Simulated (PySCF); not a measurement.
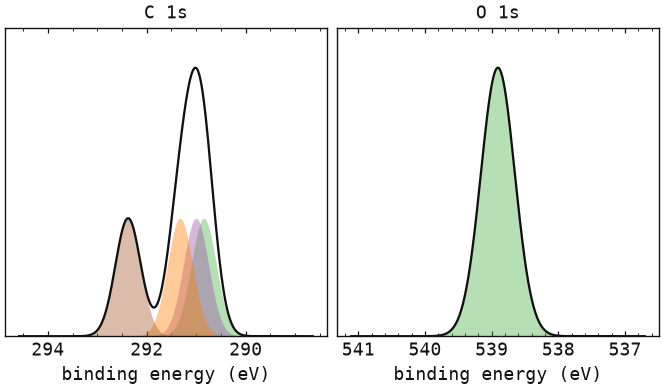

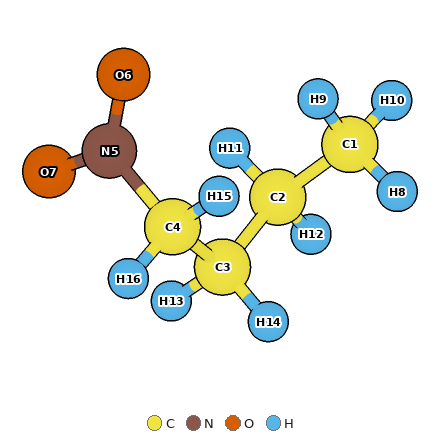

Simulated XPS of C₄H₉NO₂, SMILES CCCC[N+](=O)[O-]. Vertical core-electron binding energies by ΔSCF (SCAN, pcX-2 on the ionised atom, pcseg-1 elsewhere, spin-free X2C; PySCF 2.14.0, at a PBE0-D3(BJ)/def2-SVP geometry (no frequency check)), gas phase, against the vacuum level. One atom of each kind was ionised; within a panel, areas follow the number of like atoms, each panel is scaled alone, Gaussians of 0.6 eV full width. Only the regions named are shown. Lines closer than the width merge in the curve.

> Which atoms give which peak?

| level | atoms | binding energy (eV) |
| --- | --- | --- |
| C 1s | C4 | 292.4 |
| C 1s | C3 | 291.3 |
| C 1s | C2 | 291.0 |
| C 1s | C1 | 290.8 |
| O 1s | O6, O7 | 538.9 |

> How large is the chemical shift across the C 1s region?

1.5 eV, from C1 at 290.8 eV to C4 at 292.4 eV.

Caveats: one conformer of a flexible molecule.

Cost: the PySCF run behind this (16 atoms in its input) needed 59 s of wall time on one thread of Intel Xeon Platinum 8488C, with a peak memory of 0.71 GiB. The host was shared with other jobs.
